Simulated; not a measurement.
# EuTe2 (I4/mcm): magnetic orders compared, part 3 of 4

Which of a few magnetic orders of EuTe2 (I4/mcm) is lowest at one geometry?

DFT PBE, scalar-relativistic, plane waves, PAW. Earlier steps stand in the parts before.

### 4 Antiferromagnetic, propagation vector (1, 1, 1)

The input, input.yaml:

```yaml
crystal:
  lattice:
    - [6.9546665108, 0.0, 0.0]
    - [0.0, 6.9546665108, 0.0]
    - [0.0, 0.0, 8.1490239656]
  atoms:
    - { symbol: Eu, position: [0.0, 0.0, 0.75], spin: 6.0 }
    - { symbol: Eu, position: [0.0, 0.0, 0.25], spin: -6.0 }
    - { symbol: Te, position: [0.1463891018, 0.3536108982, 0.0] }
    - { symbol: Te, position: [0.3536108982, 0.1463891018, 0.5] }
    - { symbol: Te, position: [0.6463891018, 0.1463891018, 0.0] }
    - { symbol: Te, position: [-0.1463891018, 0.3536108982, 0.5] }
    - { symbol: Eu, position: [0.5, 0.5, 1.25], spin: -6.0 }
    - { symbol: Eu, position: [0.5, 0.5, 0.75], spin: 6.0 }
    - { symbol: Te, position: [0.6463891018, 0.8536108982, 0.5] }
    - { symbol: Te, position: [0.8536108982, 0.6463891018, 1.0] }
    - { symbol: Te, position: [1.1463891018, 0.6463891018, 0.5] }
    - { symbol: Te, position: [0.3536108982, 0.8536108982, 1.0] }
basis:
  ecutwfc: 420
  ecutrho_ratio: 4
kpoints:
  mp_grid: { grid: [6, 6, 4] }
hamiltonian:
  xc: pbe
scf:
  occupations: { method: gaussian, width: 0.05 }
  lower_state_search: "off"
output:
  forces: true
  stress: true
  eigenvalues: true
  populations: true
magnetization:
  spin_polarized: true
```

Run with:

```sh
$ dft run input.yaml --threads 4 --pin off --max-ram 10240MiB --backend cpu --events-out ev --progress --plain --runs-dir out
```

The program printed:

```text
Warning: RAYON_NUM_THREADS=4 ignored (pool sized by the plan → 4); use --threads N
Eu: projections on atomic orbitals take those of the free atom [Kr 4d10] 4f7 5s2 5p6 5d0 6s2, of charge +0.00 (hamiltonian.pseudopotentials.projection_atoms); the dataset's partial waves leave at most 1.0e-3 of an orbital's norm unspanned inside its sphere
[... 9 set-up lines as earlier in the session ...]
Crystal: 12 atoms, lattice volume = 394.147 Å³
Basis set: ecut = 420 eV, 7687 PW (Γ), exchange–correlation on 96×96×120 points (8 copies of the dense FFT grid, shifted against one another)
Bands: 132, of which v1, the nominal top of the filled ones, is band 98 counted from 1 (97 counted from 0)
Symmetry: 16 space group operations
Space group: P4/nbm (ITA 125), of the structure as read, at distance tolerance 7.3e-5 Å
Magnetic group: BNS 125.374 (UNI 1034), of the structure as read, at distance tolerance 7.3e-5 Å
k-points: 30 of 144
[... 6 set-up lines as earlier in the session ...]
Starting moments: Σ|m| = 24 μB on 4 of 12 sites
Starting magnetic order: antiferromagnet; a translation exchanges its spin sublattices: spin-degenerate at every k-point
[... 2 set-up lines as earlier in the session ...]
SCF iter   1: F=—  HF=-90912.031631 eV  |F-HF|=—  |Δ(HF+E_count)|=         —  Δρ=2.00e-1 (↑2.00e-1 ↓2.00e-1)  dr2=1.74e1  dr2_m=1.40e2  M=0.000 μB ∫|m|=29.431 μB  β_m=1.00  ethr=3.10e-3  ⟨swp⟩=6.0  Hψ=14921  notcnv=0  defer=14
preconditioner: auto → Resta (q_TF=auto, 2.428 Å⁻¹)  ε∞=9.9  [insulator: Δε(μ)=0.220 eV  Ē_g=5.745 eV  σ=0.050 eV  W_gap=1.00  n_scr=90 (ndim 8)  ℏωp=17.1 eV  f_vac=0.000  D(μ)=0.00/eV (n_scr^D=0)  ε∞_Penn≈9.9]
spin=Collinear: Resta preconditioning applied to the charge; magnetization (m = ρ↑ − ρ↓) channel mixes plain (no charge-response kernel on spin).
SCF iter   2: F=—  HF=-90878.980195 eV  |F-HF|=—  |Δ(HF+E_count)|=    3.31e1  Δρ=2.75e-2 (↑2.75e-2 ↓2.75e-2)  dr2=2.44e0  dr2_m=2.30e0  M=0.000 μB ∫|m|=28.852 μB  β_m=1.00  ethr=3.10e-3  ⟨swp⟩=3.0  Hψ=10596  notcnv=0  defer=861
SCF iter   3: F=—  HF=-90894.937713 eV  |F-HF|=—  |Δ(HF+E_count)|=    1.60e1  Δρ=6.72e-3 (↑6.72e-3 ↓6.72e-3)  dr2=7.55e-1  dr2_m=3.27e-2  M=0.000 μB ∫|m|=28.435 μB  β_m=0.30  ethr=1.24e-3  ⟨swp⟩=2.5  Hψ=7647  notcnv=0  defer=855
SCF iter   4: F=—  HF=-90903.403955 eV  |F-HF|=—  |Δ(HF+E_count)|=    8.47e0  Δρ=1.31e-2 (↑1.31e-2 ↓1.31e-2)  dr2=1.10e0  dr2_m=3.74e-1  M=0.000 μB ∫|m|=27.715 μB  β_m=0.30  ethr=3.85e-4  ⟨swp⟩=3.3  Hψ=6395  notcnv=0  defer=855
SCF iter   5: F=—  HF=-90914.327978 eV  |F-HF|=—  |Δ(HF+E_count)|=    1.09e1  Δρ=2.03e-2 (↑2.03e-2 ↓2.03e-2)  dr2=4.39e0  dr2_m=4.48e-1  M=0.000 μB ∫|m|=28.719 μB  β_m=1.00  ethr=3.85e-4  ⟨swp⟩=3.2  Hψ=7812  notcnv=0  defer=845
SCF iter   6: F=—  HF=-90916.577624 eV  |F-HF|=—  |Δ(HF+E_count)|=    2.25e0  Δρ=4.38e-3 (↑4.38e-3 ↓4.38e-3)  dr2=8.76e-2  dr2_m=5.27e-2  M=0.000 μB ∫|m|=27.897 μB  β_m=0.30  ethr=3.85e-4  ⟨swp⟩=3.2  Hψ=7849  notcnv=0  defer=849
SCF iter   7: F=—  HF=-90917.992025 eV  |F-HF|=—  |Δ(HF+E_count)|=    1.41e0  Δρ=2.51e-3 (↑2.51e-3 ↓2.51e-3)  dr2=6.62e-2  dr2_m=7.63e-3  M=0.000 μB ∫|m|=28.132 μB  β_m=1.00  ethr=4.47e-5  ⟨swp⟩=2.3  Hψ=7701  notcnv=0  defer=836
SCF iter   8: F=—  HF=-90918.680168 eV  |F-HF|=—  |Δ(HF+E_count)|=   6.88e-1  Δρ=1.85e-3 (↑1.85e-3 ↓1.85e-3)  dr2=4.25e-2  dr2_m=3.16e-3  M=0.000 μB ∫|m|=28.142 μB  β_m=1.00  ethr=3.38e-5  ⟨swp⟩=2.3  Hψ=6260  notcnv=0  defer=836
SCF iter   9: F=—  HF=-90918.949985 eV  |F-HF|=—  |Δ(HF+E_count)|=   2.70e-1  Δρ=5.44e-4 (↑5.44e-4 ↓5.44e-4)  dr2=1.33e-4  dr2_m=9.99e-4  M=0.000 μB ∫|m|=28.064 μB  β_m=0.30  ethr=2.17e-5  ⟨swp⟩=2.3  Hψ=6254  notcnv=0  defer=836
SCF iter  10: F=—  HF=-90919.069196 eV  |F-HF|=—  |Δ(HF+E_count)|=   1.19e-1  Δρ=4.72e-4 (↑4.72e-4 ↓4.72e-4)  dr2=7.72e-5  dr2_m=7.74e-4  M=0.000 μB ∫|m|=28.068 μB  β_m=0.30  ethr=6.77e-8  ⟨swp⟩=3.0  Hψ=7833  notcnv=0  defer=836
Mixer restart at iter 10: flushing history
spin-set hold released at iteration 10 (site moments contracting): the magnetisation degrees of freedom join the quasi-Newton model from the next iteration; the mixer history was flushed
SCF iter  11: F=—  HF=-90919.127367 eV  |F-HF|=—  |Δ(HF+E_count)|=   5.82e-2  Δρ=6.39e-4 (↑6.39e-4 ↓6.39e-4)  dr2=5.23e-4  dr2_m=1.35e-3  M=0.000 μB ∫|m|=28.054 μB  β_m=0.59  ethr=3.94e-8  ⟨swp⟩=3.0  Hψ=7925  notcnv=0  defer=836
SCF iter  12: F=—  HF=-90919.190115 eV  |F-HF|=—  |Δ(HF+E_count)|=   6.27e-2  Δρ=2.13e-3 (↑2.13e-3 ↓2.13e-3)  dr2=4.20e-2  dr2_m=7.13e-3  M=0.000 μB ∫|m|=28.153 μB  β_m=0.39  ethr=3.94e-8  ⟨swp⟩=3.8  Hψ=9315  notcnv=0  defer=836
SCF iter  13: F=—  HF=-90919.186418 eV  |F-HF|=—  |Δ(HF+E_count)|=   3.70e-3  Δρ=4.00e-4 (↑4.00e-4 ↓4.00e-4)  dr2=4.54e-4  dr2_m=4.80e-4  M=0.000 μB ∫|m|=28.051 μB  β_m=0.66  ethr=3.94e-8  ⟨swp⟩=3.8  Hψ=8193  notcnv=0  defer=836
SCF iter  14: F=—  HF=-90919.186506 eV  |F-HF|=—  |Δ(HF+E_count)|=   8.80e-5  Δρ=2.92e-4 (↑2.92e-4 ↓2.92e-4)  dr2=4.66e-4  dr2_m=2.06e-4  M=0.000 μB ∫|m|=28.051 μB  β_m=0.83  ethr=3.94e-8  ⟨swp⟩=2.0  Hψ=6138  notcnv=0  defer=836
SCF iter  15: F=—  HF=-90919.186481 eV  |F-HF|=—  |Δ(HF+E_count)|=   2.54e-5  Δρ=3.66e-5 (↑3.66e-5 ↓3.66e-5)  dr2=1.40e-5  dr2_m=1.98e-6  M=0.000 μB ∫|m|=28.063 μB  β_m=0.91  ethr=3.94e-8  ⟨swp⟩=2.0  Hψ=6006  notcnv=0  defer=836
SCF iter  16: F=—  HF=-90919.186503 eV  |F-HF|=—  |Δ(HF+E_count)|=   2.21e-5  Δρ=1.05e-5 (↑1.05e-5 ↓1.05e-5)  dr2=1.26e-6  dr2_m=1.51e-7  M=0.000 μB ∫|m|=28.062 μB  β_m=0.83  ethr=7.15e-9  ⟨swp⟩=1.0  Hψ=3124  notcnv=0  defer=836
SCF iter  17: F=-90919.186503 eV  HF=-90919.186503 eV  |F-HF|=4.46e-8  |Δ(HF+E_count)|=   8.93e-8  Δρ=2.81e-6 (↑2.81e-6 ↓2.81e-6)  dr2=9.13e-8  dr2_m=1.14e-8  M=0.000 μB ∫|m|=28.062 μB  ethr=5.10e-11  ⟨swp⟩=14.6  Hψ=28390  notcnv=0
SCF 1 converged in 17 iterations: F = -90919.186503 eV  dr2 = 9.13e-8
SCF converged after 17 iterations
Magnetization: 0.0000 μB (98.0000 up, 98.0000 down)
Absolute magnetization: 28.0652 μB (∫|ρ↑−ρ↓|, with the PAW one-centre terms)
Spin contamination: 13.9603 ħ² per cell (⟨S²⟩ above its minimum at these occupations)
Per-site moments (μB) at R_I (Å): [(6.800097801376379, 1.382632324250346), (-6.800097801376379, 1.382632324250346), (1.557124438666351e-16, 1.1878292133673072), (1.5197965793574768e-16, 1.1878292133673072), (-1.9913344253197353e-16, 1.1878292133673072), (2.681791444941144e-16, 1.1878292133673074), (-6.800097801376378, 1.3826323242503458), (6.800097801376378, 1.3826323242503455), (-1.992353602142859e-16, 1.1878292133673072), (-7.472188028186225e-17, 1.1878292133673072), (4.17333199208612e-17, 1.1878292133673074), (-4.529862287929067e-16, 1.1878292133673072)]
Free energy (F): -90919.186503 eV
Harris-Foulkes:  -90919.186503 eV  (|F-HF|=4.46e-8)
Internal energy: -90919.181986 eV  (E = F + TS)
E sigma→0 (E₀):  -90919.184244 eV
Entropy (-TS):   -0.004517 eV (-0.376 meV/atom)
Fermi energy:    10.334217 eV
--- Per-component energies (eV) ---
  E_band       = -2025.109833
  E_kinetic    = 2855.594792
  E_local      = -17623.376012  (includes V_loc(G=0)·N_el)
  E_nonlocal   = -593.795201
  E_hartree    = 9457.387348
  E_xc         = -1708.724887
  E_vxc        = -1651.898407  (∫ρ·V_xc dr)
  E_paw        = -62849.101712  (= ΣΔE_a)
  E_vpaw       = -3926.423594  (= ΣTr[D̂ρ^β])
  E_aug_tail   = -0.001448  (compensation charges beyond the density's cutoff)
  E_ewald      = -20457.164865
  E_smearing   = -0.004517  (= −TS)
  E_closure    = -0.000000  (closes the sum)
  Σ components = -90919.186503   (vs F -90919.186503, Δ=0.00e0)
--- Forces (eV/Å), atoms counted from 1 ---
  atom   1  Eu     0.00000000     0.00000000     0.00000000
  atom   2  Eu     0.00000000     0.00000000    -0.00000000
  atom   3  Te     0.00908530    -0.00908530    -0.00000000
  atom   4  Te    -0.00908530     0.00908530     0.00000000
  atom   5  Te     0.00908530     0.00908530    -0.00000000
  atom   6  Te    -0.00908530    -0.00908530     0.00000000
  atom   7  Eu     0.00000000     0.00000000     0.00000000
  atom   8  Eu    -0.00000000     0.00000000    -0.00000000
  atom   9  Te     0.00908530    -0.00908530     0.00000000
  atom  10  Te    -0.00908530     0.00908530    -0.00000000
  atom  11  Te     0.00908530     0.00908530     0.00000000
  atom  12  Te    -0.00908530    -0.00908530    -0.00000000
  max |Σ_I F_I| component: 8.67e-18 eV/Å
--- Stress (GPa, compression-positive) ---
        0.011904       0.000000       0.000000
        0.000000       0.011904       0.000000
        0.000000       0.000000       0.033625
  P = ⅓ Tr σ = 0.0191 GPa (0.191 kbar)
--- Band table (eV; the first three rows and the last of 60) ---
  k-point 0 ↑: bands = ["-31.0919", "-31.0913", "-28.0252", "-28.0247", "-26.9059", "-26.9057", "-26.9034", "-26.9030", "-26.8222", "-26.8222", "-26.8221", "-26.8221", "-26.8097", "-26.8097", "-26.8096", "-26.8096", "-26.7967", "-26.7967", "-26.7925", "-26.7924", "-26.7923", "-26.7918", "-26.7909", "-26.7906", "-26.7645", "-26.7645", "-26.7642", "-26.7642", "-26.6194", "-26.6194", "-26.6192", "-26.6192", "-26.6174", "-26.6160", "-26.6159", "-26.6157", "-26.6121", "-26.6115", "-26.6089", "-26.6088", "-26.6074", "-26.6074", "-26.6071", "-26.6071", "-9.9209", "-9.9020", "-9.8863", "-9.8863", "-9.8559", "-9.8559", "-7.6613", "-7.6267", "-7.6235", "-7.6235", "-7.5735", "-7.5735", "-2.4477", "-1.9070", "-1.3191", "-1.1328", "-0.1180", "-0.1180", "-0.0942", "-0.0942", "5.3790", "5.4154", "5.8060", "5.8195", "6.5255", "6.5255", "6.5842", "6.7057", "6.7057", "7.0054", "7.2442", "7.2772", "7.9957", "8.1023", "8.1023", "8.2786", "8.8487", "8.8487", "9.4341", "9.6619", "9.9994", "9.9994", "10.0133", "10.0133", "10.0136", "10.0136", "10.0334", "10.0337", "10.0649", "10.0649", "10.0694", "10.0870", "10.0957", "10.4726", "10.9197", "11.6506", "11.6506", "11.9278", "11.9278", "12.5280", "12.6384", "12.7094", "13.0082", "13.2246", "13.2246", "13.2777", "13.3242", "13.6580", "13.6686", "13.6686", "13.9317", "14.2161", "14.2161", "14.3376", "14.4600", "14.4600", "14.5199", "14.5199", "14.5437", "14.5584", "14.5587", "14.6059", "14.7037", "14.7734", "14.7734", "14.7767", "14.7767", "14.7862"]
  k-point 1 ↑: bands = ["-31.0919", "-31.0913", "-28.0252", "-28.0248", "-26.9058", "-26.9057", "-26.9033", "-26.9030", "-26.8222", "-26.8222", "-26.8221", "-26.8221", "-26.8097", "-26.8097", "-26.8096", "-26.8096", "-26.7967", "-26.7967", "-26.7925", "-26.7924", "-26.7923", "-26.7919", "-26.7909", "-26.7906", "-26.7644", "-26.7644", "-26.7642", "-26.7642", "-26.6193", "-26.6193", "-26.6192", "-26.6192", "-26.6173", "-26.6161", "-26.6159", "-26.6157", "-26.6120", "-26.6116", "-26.6089", "-26.6088", "-26.6073", "-26.6073", "-26.6071", "-26.6071", "-9.9188", "-9.9002", "-9.8862", "-9.8862", "-9.8559", "-9.8559", "-7.6663", "-7.6300", "-7.6238", "-7.6238", "-7.5736", "-7.5736", "-2.3741", "-1.9926", "-1.2927", "-1.1610", "-0.1179", "-0.1179", "-0.0935", "-0.0935", "5.4236", "5.6718", "5.7066", "5.9836", "6.5544", "6.5544", "6.6566", "6.6817", "6.6817", "6.9881", "7.1836", "7.2398", "7.6452", "7.9895", "8.1972", "8.1972", "8.7202", "8.7202", "9.4736", "9.6444", "10.0031", "10.0031", "10.0123", "10.0123", "10.0164", "10.0164", "10.0282", "10.0346", "10.0430", "10.0604", "10.0604", "10.0752", "10.1122", "10.4026", "11.4685", "11.6402", "11.6402", "11.8063", "11.8063", "11.9177", "12.8451", "12.9615", "13.2619", "13.2619", "13.3057", "13.3473", "13.5263", "13.5263", "13.5797", "13.6675", "13.8181", "13.9115", "14.5019", "14.5019", "14.5212", "14.5218", "14.5312", "14.5312", "14.5581", "14.5920", "14.6259", "14.6259", "14.7411", "14.7548", "14.7548", "14.8580", "14.8580", "14.8667"]
  k-point 2 ↑: bands = ["-31.0919", "-31.0913", "-28.0252", "-28.0248", "-26.9058", "-26.9058", "-26.9033", "-26.9031", "-26.8221", "-26.8221", "-26.8221", "-26.8221", "-26.8097", "-26.8097", "-26.8096", "-26.8096", "-26.7967", "-26.7967", "-26.7925", "-26.7924", "-26.7922", "-26.7919", "-26.7908", "-26.7907", "-26.7643", "-26.7643", "-26.7643", "-26.7643", "-26.6193", "-26.6193", "-26.6193", "-26.6193", "-26.6172", "-26.6162", "-26.6158", "-26.6158", "-26.6118", "-26.6118", "-26.6088", "-26.6088", "-26.6072", "-26.6072", "-26.6072", "-26.6072", "-9.9167", "-9.8985", "-9.8861", "-9.8861", "-9.8558", "-9.8558", "-7.6712", "-7.6334", "-7.6240", "-7.6240", "-7.5737", "-7.5737", "-2.2003", "-2.1781", "-1.2284", "-1.2271", "-0.1177", "-0.1177", "-0.0927", "-0.0927", "5.5070", "5.5277", "6.3744", "6.4267", "6.4716", "6.4862", "6.6189", "6.6189", "6.6223", "6.6223", "6.9957", "7.0294", "7.6993", "7.7377", "8.4318", "8.4318", "8.4535", "8.4535", "9.5330", "9.6084", "10.0068", "10.0068", "10.0118", "10.0118", "10.0186", "10.0186", "10.0236", "10.0259", "10.0401", "10.0559", "10.0559", "10.0694", "10.1415", "10.3193", "11.6493", "11.6493", "11.6749", "11.6749", "11.9346", "12.1912", "12.2117", "12.8819", "13.0554", "13.2677", "13.2677", "13.4187", "13.4654", "13.4654", "13.5961", "13.7953", "13.9589", "14.3182", "14.5092", "14.5925", "14.5925", "14.5967", "14.6051", "14.6354", "14.6354", "14.7112", "14.7112", "14.7333", "14.7333", "14.8033", "14.8262", "14.8428", "15.0114", "15.1688"]
  k-point 29 ↓: bands = ["-31.0916", "-31.0916", "-28.0250", "-28.0250", "-26.9046", "-26.9046", "-26.9046", "-26.9046", "-26.8231", "-26.8231", "-26.8229", "-26.8229", "-26.8085", "-26.8085", "-26.8085", "-26.8085", "-26.7945", "-26.7945", "-26.7945", "-26.7945", "-26.7917", "-26.7917", "-26.7917", "-26.7917", "-26.7643", "-26.7643", "-26.7642", "-26.7642", "-26.6190", "-26.6190", "-26.6186", "-26.6186", "-26.6168", "-26.6168", "-26.6167", "-26.6167", "-26.6103", "-26.6103", "-26.6103", "-26.6103", "-26.6073", "-26.6073", "-26.6073", "-26.6073", "-9.9069", "-9.9069", "-9.8913", "-9.8913", "-9.8526", "-9.8526", "-7.6498", "-7.6498", "-7.6352", "-7.6352", "-7.5680", "-7.5680", "-1.7118", "-1.7118", "-1.6812", "-1.6812", "-0.2241", "-0.2241", "-0.2143", "-0.2143", "6.3784", "6.3784", "6.3993", "6.3993", "6.5908", "6.5908", "6.6244", "6.6244", "7.3145", "7.3145", "7.3680", "7.3680", "7.9992", "7.9992", "8.0272", "8.0272", "8.1911", "8.1911", "8.2337", "8.2337", "9.9408", "9.9408", "9.9941", "9.9941", "10.0240", "10.0240", "10.0354", "10.0354", "10.0404", "10.0404", "10.0434", "10.0434", "10.0917", "10.0917", "10.7831", "10.7831", "11.0636", "11.0636", "12.4338", "12.4338", "12.5515", "12.5515", "12.8630", "12.8630", "12.9880", "12.9880", "13.5486", "13.5486", "14.1220", "14.1220", "14.2008", "14.2008", "14.2494", "14.2494", "14.5108", "14.5108", "14.6876", "14.6876", "14.7015", "14.7015", "14.7398", "14.7398", "14.8085", "14.8085", "14.8181", "14.8181", "14.8492", "14.8492"]
--- Löwdin populations: 12 sites ---
  site symbol       q [e]    m [muB]
     0     Eu     16.9747     6.9633
     1     Eu     16.9747    -6.9633
     2     Te     15.9705     0.0000
     3     Te     15.9705     0.0000
     4     Te     15.9705     0.0000
     5     Te     15.9705     0.0000
     6     Eu     16.9747    -6.9633
     7     Eu     16.9747     6.9633
     8     Te     15.9705     0.0000
     9     Te     15.9705     0.0000
    10     Te     15.9705     0.0000
    11     Te     15.9705     0.0000
  spilling = 0.001719 (of n_electrons = 196.000000)
```

Wall time 62 s (4 threads of Arm Neoverse V1, shared host); peak memory 2.6 GiB.

Read off: volume 32.846 Å³/atom, pressure 0.02 GPa, metallic, spin moments in the atoms' spheres Eu 6.80, -6.80 μB.

At the start of this order, neighbours among magnetic atoms: 0 of 2 parallel, 4 of 4 parallel (shell by shell, nearest first).

### 5 No spin polarisation

The input, input.yaml:

```yaml
crystal:
  lattice:
    - [-3.4773332554, 3.4773332554, 4.0745119828]
    - [3.4773332554, -3.4773332554, 4.0745119828]
    - [3.4773332554, 3.4773332554, -4.0745119828]
  atoms:
    - { symbol: Eu, position: [0.75, 0.75, 0.0] }
    - { symbol: Eu, position: [0.25, 0.25, 0.0] }
    - { symbol: Te, position: [0.3536108982, 0.1463891018, 0.5] }
    - { symbol: Te, position: [0.6463891018, 0.8536108982, 0.5] }
    - { symbol: Te, position: [0.1463891018, 0.6463891018, 0.7927782036] }
    - { symbol: Te, position: [0.8536108982, 0.3536108982, 0.2072217964] }
basis:
  ecutwfc: 420
  ecutrho_ratio: 4
kpoints:
  mp_grid: { grid: [8, 8, 8] }
hamiltonian:
  xc: pbe
scf:
  occupations: { method: gaussian, width: 0.05 }
output:
  forces: true
  stress: true
  eigenvalues: true
```

Run with:

```sh
$ dft run input.yaml --threads 4 --pin off --max-ram 10240MiB --backend cpu --events-out ev --progress --plain --runs-dir out
```

The program printed (excerpt; [...] marks lines left out):

```text
Warning: RAYON_NUM_THREADS=4 ignored (pool sized by the plan → 4); use --threads N
band count auto-derived: 62 (N_el = 98.0; filled up to band 49; 59 by the electrons, moments and atoms)
[...]
[... 4 set-up lines as earlier in the session ...]
[...]
Crystal: 6 atoms, lattice volume = 197.073 Å³
[...]
  atom   3  Te     0.32074067    -0.32074067     0.00000000
  atom   4  Te    -0.32074067     0.32074067     0.00000000
  atom   5  Te     0.32074067     0.32074067     0.00000000
  atom   6  Te    -0.32074067    -0.32074067     0.00000000
[...]
--- Stress (GPa, compression-positive) ---
       -1.004440       0.000000       0.000000
        0.000000      -1.004440       0.000000
        0.000000      -0.000000      -3.678997
  P = ⅓ Tr σ = -1.8960 GPa (-18.960 kbar)
--- Band table (eV; the first three rows and the last of 59) ---
[...]
```

Wall time 31 s (4 threads of Arm Neoverse V1, shared host); peak memory 0.94 GiB.

Read off: volume 32.846 Å³/atom, pressure -1.90 GPa, metallic.

### 6 The orders side by side

Orders of one name are numbered as they were run above.

```csv
order,above the lowest (meV/atom),largest moment (μB),pressure (GPa),gap on the mesh (eV),order kept
ferromagnetic,0.0,6.80,0.0,0.00,yes
"antiferromagnetic, in the cell as typed",2.4,6.79,0.0,0.00,yes
"antiferromagnetic, propagation vector (1, 1, 1)",0.8,6.80,0.0,0.00,yes
no spin polarisation,2404.9,0.00,-1.9,0.00,yes
```

The first row is the run of the earlier session that started with parallel moments (-7576.5997 eV/atom). A larger cell is measured against the parallel state in that same cell where that was run, so that mesh errors cancel.

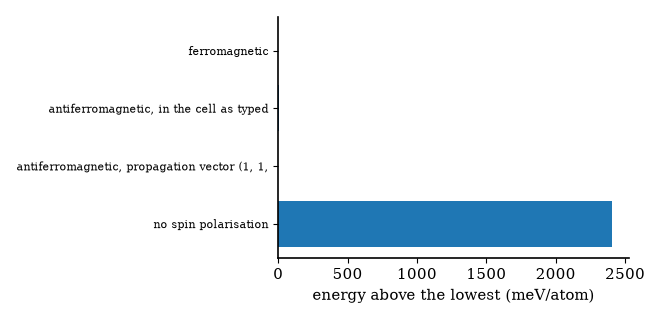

Energy of each order.

The work goes on in this order: antiferromagnetic, propagation vector (1, 1, 1), as the task asked, though it isn't the lowest.

(Continued in part 4 of 4.)
